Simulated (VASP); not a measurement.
Run report: LiH, single-point calculation

LiH (Fm-3m, 2 atoms in the cell), computed with DFT, plane waves, PAW, settings varied from a r2SCAN run (VASP 6.6.1).

The structure was built on a prototype by a generator. The geometry comes from this level: r2SCAN.

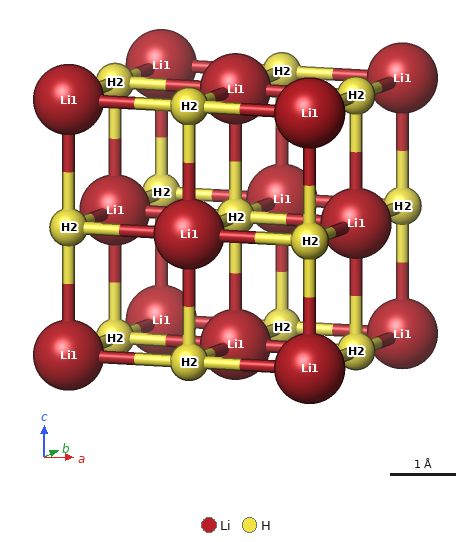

Figure 1. The structure as given in the input (ball-and-stick view of the cell 4 times as large as that of the calculation, set on its symmetry axes, seen slightly off an axis; atoms are numbered from 1 in the order of the input).

Summary:

- outcome: converged
- space group (tolerance 0.01 Å): Fm-3m (225)
- electrons treated: 4
- free energy: −6.8166 eV
- Fermi energy: 0.056 eV
- band gap: 3.58 eV
- pressure: −0.48 GPa
- largest force (length of the vector): under 0.001 eV/Å
- hardware: 1 CPU thread, shared host
- wall time: 4.8 s
- peak memory: 0.11 GiB

Settings chosen away from the usual ones: EDIFF = 1e-08; PREC = Normal; NELM = 54.

INCAR:
```
ENCUT = 520.000000
SIGMA = 0.010000
ALGO = Normal
METAGGA = R2SCAN
IBRION = -1
ISIF = 2
ISMEAR = 0
NBANDS = 9
NSW = 0
LASPH = .TRUE.
LCHARG = .FALSE.
LWAVE = .FALSE.
LREAL = .FALSE.
EDIFF = 1e-08
PREC = Normal
NELM = 54
```

KPOINTS:
```
KPOINTS created by Atomic Simulation Environment
0
Gamma
10 10 10
0 0 0
```

POSCAR:
```
Li H
 1.0000000000000000
     0.0000000000000000    2.0029948450999999    2.0029948450999999
     2.0029948450999999    0.0000000000000000    2.0029948450999999
     2.0029948450999999    2.0029948450999999    0.0000000000000000
 Li  H
   1   1
Cartesian
  0.0000000000000000  0.0000000000000000  0.0000000000000000
  2.0029948450999999  2.0029948450999999  2.0029948450999999
```

Launched with:
```bash
mpirun -np 1 vasp_std
```

OSZICAR:
```
N       E                     dE             d eps       ncg     rms          rms(c)
DAV:   1    -0.219062539030E+01   -0.21906E+01   -0.13428E+03   854   0.392E+02
DAV:   2    -0.734714460055E+01   -0.51565E+01   -0.51267E+01  1191   0.598E+01
DAV:   3    -0.740972229197E+01   -0.62578E-01   -0.62557E-01  1010   0.566E+00
DAV:   4    -0.741010422034E+01   -0.38193E-03   -0.38187E-03  1208   0.366E-01
DAV:   5    -0.741010806419E+01   -0.38439E-05   -0.38438E-05  1049   0.249E-02    0.273E+00
DAV:   6    -0.687888111480E+01    0.53123E+00   -0.16604E-01  1048   0.268E+00    0.162E+00
DAV:   7    -0.681566595489E+01    0.63215E-01   -0.19455E-01   868   0.206E+00    0.290E-01
DAV:   8    -0.681609004097E+01   -0.42409E-03   -0.64555E-03   987   0.569E-01    0.121E-01
DAV:   9    -0.681663064251E+01   -0.54060E-03   -0.10338E-03  1022   0.231E-01    0.222E-02
DAV:  10    -0.681662598421E+01    0.46583E-05   -0.44375E-05  1000   0.527E-02    0.363E-03
DAV:  11    -0.681662574123E+01    0.24298E-06   -0.14926E-06  1113   0.118E-02    0.797E-04
DAV:  12    -0.681662527259E+01    0.46864E-06   -0.80783E-08  1061   0.199E-03    0.322E-04
DAV:  13    -0.681662540702E+01   -0.13443E-06   -0.30936E-09   911   0.477E-04    0.281E-05
DAV:  14    -0.681662540384E+01    0.31779E-08   -0.92719E-11   560   0.807E-05
   1 F= -.68166254E+01 E0= -.68166254E+01  d E =0.000000E+00
```

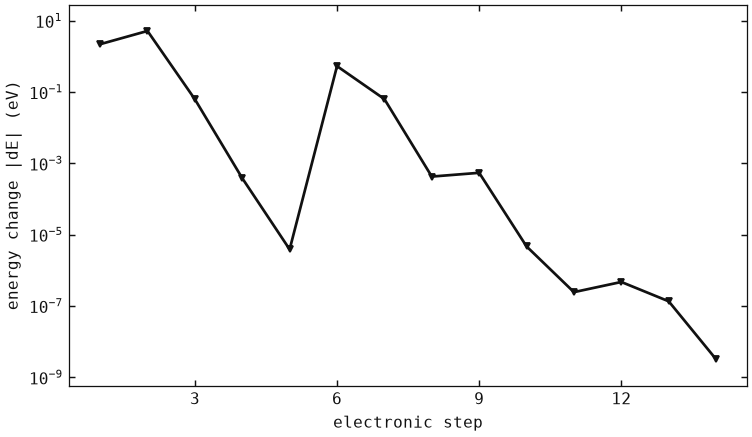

Figure 2. Convergence of the self-consistent field: energy change |dE| against the electronic step. It takes 14 electronic steps. The density is held fixed in the first few steps, and dE rises again when its update begins.

Parts of OUTCAR:
```
k-points           NKPTS =     47   k-points in BZ     NKDIM =     47   number of bands    NBANDS=      9

   NELECT =       4.0000    total number of electrons

   dimension x,y,z NGX =    16 NGY =   16 NGZ =   16
   dimension x,y,z NGXF=    32 NGYF=   32 NGZF=   32

  energy-cutoff  :      520.00
  volume of cell :       16.07
      direct lattice vectors                 reciprocal lattice vectors
     0.000000000  2.002994845  2.002994845    -0.249626204  0.249626204  0.249626204
     2.002994845  0.000000000  2.002994845     0.249626204 -0.249626204  0.249626204
     2.002994845  2.002994845  0.000000000     0.249626204  0.249626204 -0.249626204

 k-points in reciprocal lattice and weights: KPOINTS created by Atomic Simulation Env
   0.00000000  0.00000000  0.00000000       0.001
   0.10000000  0.00000000  0.00000000       0.008
   0.20000000  0.00000000  0.00000000       0.008
   0.30000000  0.00000000  0.00000000       0.008
   0.40000000  0.00000000  0.00000000       0.008
   0.50000000  0.00000000  0.00000000       0.004
   0.10000000  0.10000000  0.00000000       0.006
   0.20000000  0.10000000  0.00000000       0.024
   0.30000000  0.10000000  0.00000000       0.024
   0.40000000  0.10000000  0.00000000       0.024
   0.50000000  0.10000000  0.00000000       0.024
  -0.40000000  0.10000000  0.00000000       0.024
  -0.30000000  0.10000000  0.00000000       0.024
  -0.20000000  0.10000000  0.00000000       0.024
  -0.10000000  0.10000000  0.00000000       0.012
   0.20000000  0.20000000  0.00000000       0.006
   0.30000000  0.20000000  0.00000000       0.024
   0.40000000  0.20000000  0.00000000       0.024
   0.50000000  0.20000000  0.00000000       0.024
  -0.40000000  0.20000000  0.00000000       0.024
  -0.30000000  0.20000000  0.00000000       0.024
  -0.20000000  0.20000000  0.00000000       0.012
   0.30000000  0.30000000  0.00000000       0.006
   0.40000000  0.30000000  0.00000000       0.024
   0.50000000  0.30000000  0.00000000       0.024
  -0.40000000  0.30000000  0.00000000       0.024
  -0.30000000  0.30000000  0.00000000       0.012
   0.40000000  0.40000000  0.00000000       0.006
   0.50000000  0.40000000  0.00000000       0.024
  -0.40000000  0.40000000  0.00000000       0.012
   0.50000000  0.50000000  0.00000000       0.003
   0.30000000  0.20000000  0.10000000       0.024
   0.40000000  0.20000000  0.10000000       0.048
   0.50000000  0.20000000  0.10000000       0.048
  -0.40000000  0.20000000  0.10000000       0.024
   0.40000000  0.30000000  0.10000000       0.024
   0.50000000  0.30000000  0.10000000       0.048
  -0.40000000  0.30000000  0.10000000       0.048
  -0.30000000  0.30000000  0.10000000       0.048
  -0.20000000  0.30000000  0.10000000       0.024
   0.50000000  0.40000000  0.10000000       0.024
  -0.40000000  0.40000000  0.10000000       0.048
  -0.30000000  0.40000000  0.10000000       0.024
  -0.40000000  0.50000000  0.10000000       0.012
  -0.40000000  0.40000000  0.20000000       0.024
  -0.30000000  0.40000000  0.20000000       0.024
  -0.30000000  0.50000000  0.20000000       0.012

 E-fermi :   0.0563

 k-point     1 :       0.0000    0.0000    0.0000
  band No.  band energies     occupation
      1     -45.9129      2.00000
      2      -5.6267      2.00000
      3      17.4956      0.00000
      4      19.2458      0.00000
      5      19.2458      0.00000
      6      19.2466      0.00000
      7      23.6742      0.00000
      8      23.6742      0.00000
      9      23.6748      0.00000

 k-point     2 :       0.1000    0.0000    0.0000
  band No.  band energies     occupation
      1     -45.9087      2.00000
      2      -5.4466      2.00000
      3      15.7152      0.00000
      4      18.2341      0.00000
      5      18.7914      0.00000
      6      18.7921      0.00000
      7      23.4467      0.00000
      8      24.6558      0.00000
      9      24.6562      0.00000

 k-point     3 :       0.2000    0.0000    0.0000
  band No.  band energies     occupation
      1     -45.8974      2.00000
      2      -4.9212      2.00000
      3      12.1853      0.00000
      4      16.8996      0.00000
      5      18.1099      0.00000
      6      18.1107      0.00000
      7      24.4413      0.00000
      8      24.4414      0.00000
      9      24.4963      0.00000

 k-point     4 :       0.3000    0.0000    0.0000
  band No.  band energies     occupation
      1     -45.8835      2.00000
      2      -4.1179      2.00000
      3       8.8908      0.00000
      4      15.7725      0.00000
      5      17.7473      0.00000
      6      17.7482      0.00000
      7      22.1310      0.00000
      8      22.1310      0.00000
      9      26.2010      0.00000

 k-point     5 :       0.4000    0.0000    0.0000
  band No.  band energies     occupation
      1     -45.8722      2.00000
      2      -3.2473      2.00000
      3       6.4632      0.00000
      4      15.0379      0.00000
      5      17.8035      0.00000
      6      17.8047      0.00000
      7      20.4130      0.00000
      8      20.4134      0.00000
      9      28.1627      0.00000

 [... the levels of 41 k-points are left out ...]

 k-point    47 :      -0.3000    0.5000    0.2000
  band No.  band energies     occupation
      1     -45.8540      2.00000
      2      -0.3992      2.00000
      3       4.9376      0.00000
      4       6.8305      0.00000
      5      12.6666      0.00000
      6      19.2174      0.00000
      7      22.7132      0.00000
      8      28.4458      0.00000
      9      29.9764      0.00000

  Total       -0.0479854     -0.0479854     -0.0479854      0.0000000     -0.0000000      0.0000000
  in kB       -4.7835450     -4.7835450     -4.7835450      0.0000000     -0.0000000      0.0000000
  external PRESSURE =      -4.7835450 kB  Pullay stress =       0.0000000 kB

 POSITION                                       TOTAL-FORCE (eV/Angst)
 -----------------------------------------------------------------------------------
      0.00000      0.00000      0.00000         0.000000      0.000000      0.000000
      2.00299      2.00299      2.00299        -0.000000     -0.000000     -0.000000
 -----------------------------------------------------------------------------------
    total drift:                                0.000000     -0.000000      0.000000

  FREE ENERGIE OF THE ION-ELECTRON SYSTEM (eV)
  ---------------------------------------------------
  free  energy   TOTEN  =        -6.8166254038 eV

  energy  without entropy=       -6.8166254038  energy(sigma->0) =       -6.81662540
```

Hardware: one MPI rank of Intel Xeon 6975P-C. The machine was shared with other jobs.
